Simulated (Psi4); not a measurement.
**BH3O2: property calculation**

The run: property calculation of BH3O2, SMILES OBO. Method and program: CAM-B3LYP/3-21G, RKS (Psi4 1.11).

The geometry comes from this level: PBE0-D4/def2-TZVP.

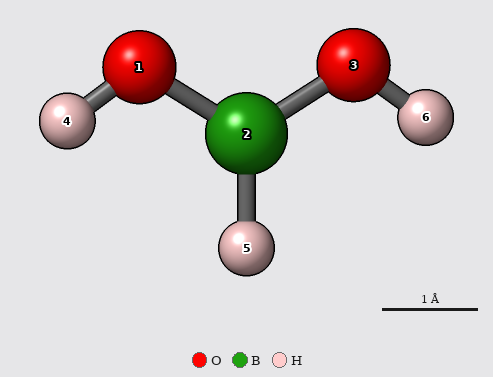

**Figure 1.** The structure (ball-and-stick view, seen at a tilt; atoms are numbered from 1 in the order of the input).

Input file (run.py)
```python
import psi4

psi4.set_memory(1600000000)
psi4.set_num_threads(1)
psi4.set_output_file('output.dat', False)

m = psi4.geometry("""
O     -1.176200    -0.524500    -0.251800
B      0.049500     0.028100    -0.072900
O      0.580600    -0.053800     1.172500
H     -1.494700    -0.433500    -1.150600
H      0.637800     0.565600    -0.976100
H      1.445200     0.354100     1.232800
symmetry c1
""")

psi4.set_options({
    'basis': '3-21G',
    'puream': True,
    'scf_type': 'pk',
    'dft_radial_points': 99,
    'dft_spherical_points': 590,
})

e, wfn = psi4.energy('cam-b3lyp', molecule=m, return_wfn=True)
psi4.oeprop(wfn, 'DIPOLE', 'QUADRUPOLE', 'MULLIKEN_CHARGES', 'LOWDIN_CHARGES', title='CAM-B3LYP')
print('E =', round(e, 9))
```

Run on 1 thread of Intel Xeon (Granite Rapids), 64 GiB of memory available, shared host.

Launched with:
```bash
python run.py
```

The program's output
```
Psi4 1.11 release

   => Loading Basis Set <=

    Name: 3-21G
    Role: ORBITAL
    Keyword: BASIS

         ---------------------------------------------------------
                                   SCF
                              RKS Reference
                        1 Threads,   1525 MiB Core
         ---------------------------------------------------------

  ==> Geometry <==

    Molecular point group: c1
    Full point group: C1

    Geometry (in Angstrom), charge = 0, multiplicity = 1:

       Center              X                  Y                   Z               Mass
    ------------   -----------------  -----------------  -----------------  -----------------
         O           -0.993926393156    -0.340883878075    -0.534770583790    15.994914619570
         B            0.231773606844     0.211716121925    -0.355870583790    11.009305360000
         O            0.762873606844     0.129816121925     0.889529416210    15.994914619570
         H           -1.312426393156    -0.249883878075    -1.433570583790     1.007825032230
         H            0.820073606844     0.749216121925    -1.259070583790     1.007825032230
         H            1.627473606844     0.537716121925     0.949829416210     1.007825032230

  Running in c1 symmetry.

  Rotational constants: A =      2.30304  B =      0.33575  C =      0.29303 [cm^-1]
  Rotational constants: A =  69043.34606  B =  10065.47797  C =   8784.78839 [MHz]
  Nuclear repulsion =   66.705244531398947

  Charge       = 0
  Multiplicity = 1
  Electrons    = 24
  Nalpha       = 12
  Nbeta        = 12

  ==> Algorithm <==

  SCF Algorithm Type is PK.
  DIIS enabled.
  MOM disabled.
  Fractional occupation disabled.
  Guess Type is SAD.
  Energy threshold   = 1.00e-06
  Density threshold  = 1.00e-06
  Integral threshold = 1.00e-12

  ==> Primary Basis <==

  Basis Set: 3-21G
    Blend: 3-21G
    Number of shells: 21
    Number of basis functions: 33
    Number of Cartesian functions: 33
    Spherical Harmonics?: true
    Max angular momentum: 1

  ==> DFT Potential <==

   => LibXC <=

    Version 7.1.2

   => Composite Functional: CAM-B3LYP <=

    CAM-B3LYP Hyb-GGA Exchange-Correlation Functional

    Deriv               =              1
    GGA                 =           TRUE
    Meta                =          FALSE

    Exchange Hybrid     =           TRUE
    MP2 Hybrid          =          FALSE

   => Exchange Functionals <=

    0.3500         Becke 88 [omega = 0.3300]
    0.4600   Short-range recipe for B88 functional - erf [omega = 0.3300]

   => Exact (HF) Exchange <=

    0.4600            HF,LR [omega = 0.3300]
    0.1900               HF

   => Correlation Functionals <=

    0.1900   Vosko, Wilk & Nusair (VWN5)
    0.8100   Lee, Yang & Parr

   => LibXC Density Thresholds  <==

    XC_HYB_GGA_XC_CAM_B3LYP:  1.00E-14

   => Molecular Quadrature <=

    Radial Scheme          =       TREUTLER
    Pruning Scheme         =           NONE
    Nuclear Scheme         =       TREUTLER

    Blocking Scheme        =         OCTREE
    BS radius alpha        =              1
    Pruning alpha          =              1
    Radial Points          =             99
    Spherical Points       =            590
    Total Points           =         333749
    Total Blocks           =           2456
    Max Points             =            256
    Max Functions          =             33
    Weights Tolerance      =       1.00E-15

  ==> Integral Setup <==

  Using in-core PK algorithm.
   Calculation information:
      Number of atoms:                   6
      Number of AO shells:              21
      Number of primitives:             36
      Number of atomic orbitals:        33
      Number of basis functions:        33

      Integral cutoff                 1.00e-12
      Number of threads:                 1

  Performing in-core PK
  Using 472923 doubles for integral storage.
  We computed 25242 shell quartets total.
  Whereas there are 26796 unique shell quartets.

  Computing range-separated integrals for PK
  We computed 25242 wK shell quartets total.
  Whereas there are 26796 wK unique shell quartets.

  ==> DiskJK: Disk-Based J/K Matrices <==

    J tasked:                  Yes
    K tasked:                  Yes
    wK tasked:                 Yes
    Omega:               3.300E-01
    Memory [MiB]:              876
    Schwarz Cutoff:          1E-12

  Cached 100.0% of DFT collocation blocks in 0.262 [GiB].

  Minimum eigenvalue in the overlap matrix is 3.5830714461E-02.
  Reciprocal condition number of the overlap matrix is 1.0005730664E-02.
    Using symmetric orthogonalization.

  ==> Pre-Iterations <==

  SCF Guess: Superposition of Atomic Densities via on-the-fly atomic UHF (no occupation information).

   -------------------------
    Irrep   Nso     Nmo
   -------------------------
     A         33      33
   -------------------------
    Total      33      33
   -------------------------

  ==> Iterations <==

                        Total Energy        Delta E     RMS |[F,P]|

   @RKS iter SAD:  -175.47378716180904   -1.75474e+02   0.00000e+00
   @RKS iter   1:  -175.98368473886453   -5.09898e-01   1.98374e-02 ADIIS/DIIS
   @RKS iter   2:  -175.95769077961714    2.59940e-02   2.23887e-02 ADIIS/DIIS
   @RKS iter   3:  -176.13738248501602   -1.79692e-01   7.89175e-04 ADIIS/DIIS
   @RKS iter   4:  -176.13776625059830   -3.83766e-04   2.24054e-04 ADIIS/DIIS
   @RKS iter   5:  -176.13779467134128   -2.84207e-05   3.02255e-05 DIIS
   @RKS iter   6:  -176.13779518256052   -5.11219e-07   1.94900e-06 DIIS
   @RKS iter   7:  -176.13779518967138   -7.11086e-09   4.18458e-07 DIIS
  Energy and wave function converged.

  ==> Post-Iterations <==

   Electrons on quadrature grid:
      Ntotal   =   24.0000006077 ; deviation = 6.077e-07

    Orbital Energies [Eh]
    ---------------------

    Doubly Occupied:

       1A    -19.116289     2A    -19.115914     3A     -6.821149
       4A     -1.117681     5A     -1.090645     6A     -0.656556
       7A     -0.553426     8A     -0.530374     9A     -0.445095
      10A     -0.428966    11A     -0.365467    12A     -0.363143

    Virtual:

      13A      0.111481    14A      0.150718    15A      0.174349
      16A      0.257691    17A      0.312348    18A      0.410535
      19A      0.500570    20A      0.541083    21A      0.696202
      22A      0.825699    23A      1.047884    24A      1.092081
      25A      1.190113    26A      1.504319    27A      1.606748
      28A      1.644553    29A      1.669724    30A      1.819634
      31A      1.906745    32A      2.988826    33A      3.113869

    Final Occupation by Irrep:
              A
    DOCC [    12 ]
    NA   [    12 ]
    NB   [    12 ]

  @RKS Final Energy:  -176.13779518967138

   => Energetics <=

    Nuclear Repulsion Energy =             66.7052445313989466
    One-Electron Energy =                -373.3040529998815487
    Two-Electron Energy =                 146.7920149093791053
    DFT Exchange-Correlation Energy =     -16.3310016305678722
    Empirical Dispersion Energy =           0.0000000000000000
    VV10 Nonlocal Energy =                  0.0000000000000000
    Total Energy =                       -176.1377951896713796

Computation Completed

Properties will be evaluated at   0.000000,   0.000000,   0.000000 [a0]

Properties computed using the SCF density matrix

 Multipole Moments:

 ------------------------------------------------------------------------------------
     Multipole            Electronic (a.u.)      Nuclear  (a.u.)        Total (a.u.)
 ------------------------------------------------------------------------------------

 L = 1.  Multiply by 2.5417464519 to convert [e a0] to [Debye]
 Dipole X            :         -0.3338686            0.8419988            0.5081302
 Dipole Y            :         -0.3050875            0.7692828            0.4641953
 Dipole Z            :          0.5124635           -1.2927503           -0.7802869
 Magnitude           :                                                    1.0404428

 ------------------------------------------------------------------------------------

	total time  =          5 seconds =       0.08 minutes

Properties will be evaluated at   0.000000,   0.000000,   0.000000 [a0]

Properties computed using the CAM-B3LYP density matrix

 Multipole Moments:

 ------------------------------------------------------------------------------------
     Multipole            Electronic (a.u.)      Nuclear  (a.u.)        Total (a.u.)
 ------------------------------------------------------------------------------------

 L = 1.  Multiply by 2.5417464519 to convert [e a0] to [Debye]
 Dipole X            :         -0.3338686            0.8419988            0.5081302
 Dipole Y            :         -0.3050875            0.7692828            0.4641953
 Dipole Z            :          0.5124635           -1.2927503           -0.7802869
 Magnitude           :                                                    1.0404428

 L = 2.  Multiply by 1.3450342976 to convert [e a0^2] to [Debye ang]
 Quadrupole XX       :        -74.1080308           63.8191268          -10.2889040
 Quadrupole XY       :        -19.3632704           19.8751563            0.5118859
 Quadrupole XZ       :        -38.5320527           41.6504342            3.1183815
 Quadrupole YY       :        -21.0192558            7.8615432          -13.1577126
 Quadrupole YZ       :         -5.6989983            6.8960495            1.1970512
 Quadrupole ZZ       :        -61.1241378           49.2582538          -11.8658841
 Traceless XX        :        -22.0242227           23.5061522            1.4819295
 Traceless YY        :         31.0645524          -32.4514314           -1.3868790
 Traceless ZZ        :         -9.0403297            8.9452792           -0.0950505

 ------------------------------------------------------------------------------------
  Mulliken Charges: (a.u.)
   Center  Symbol    Alpha    Beta     Spin     Total
       1     O     4.27452  4.27452  0.00000 -0.54904
       2     B     2.28225  2.28225  0.00000  0.43551
       3     O     4.27452  4.27452  0.00000 -0.54904
       4     H     0.31545  0.31545  0.00000  0.36910
       5     H     0.53781  0.53781  0.00000 -0.07562
       6     H     0.31545  0.31545  0.00000  0.36909

   Total alpha = 12.00000, Total beta = 12.00000, Total charge = -0.00000

  Lowdin Charges: (a.u.)
   Center  Symbol    Alpha    Beta     Spin     Total
       1     O     4.11654  4.11654  0.00000 -0.23307
       2     B     2.50195  2.50195  0.00000 -0.00390
       3     O     4.11654  4.11654  0.00000 -0.23309
       4     H     0.36511  0.36511  0.00000  0.26978
       5     H     0.53474  0.53474  0.00000 -0.06949
       6     H     0.36511  0.36511  0.00000  0.26977

  Total alpha = 12.00000, Total beta = 12.00000, Total charge =  0.00000
```

Standard output
```
E = -176.13779519
```

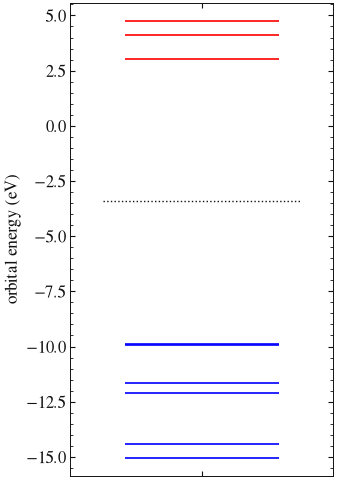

**Figure 2.** Orbital energies near the frontier; the dotted line parts filled from empty levels, and levels within 0.02 eV of each other stand side by side. Highest filled −9.88 eV, lowest empty 3.03 eV, 12.91 eV apart.

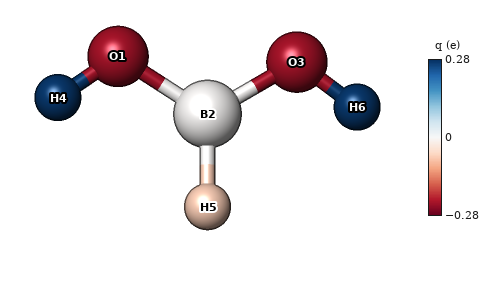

**Figure 3.** Löwdin charges, as the colour of each atom (ball-and-stick view, seen at an oblique angle; atoms are numbered from 1 in the order of the input). By element: O −0.23, B 0.00 and H −0.07 to +0.27 e.

Key numbers

| quantity | value |
| --- | --- |
| outcome | converged |
| total energy | −176.137795 hartree |
| basis functions | 33 |
| HOMO | −9.88 eV |
| LUMO | 3.03 eV |
| dipole moment | 2.64 D |
| wall time | 6 s |
| peak memory | 0.49 GiB |
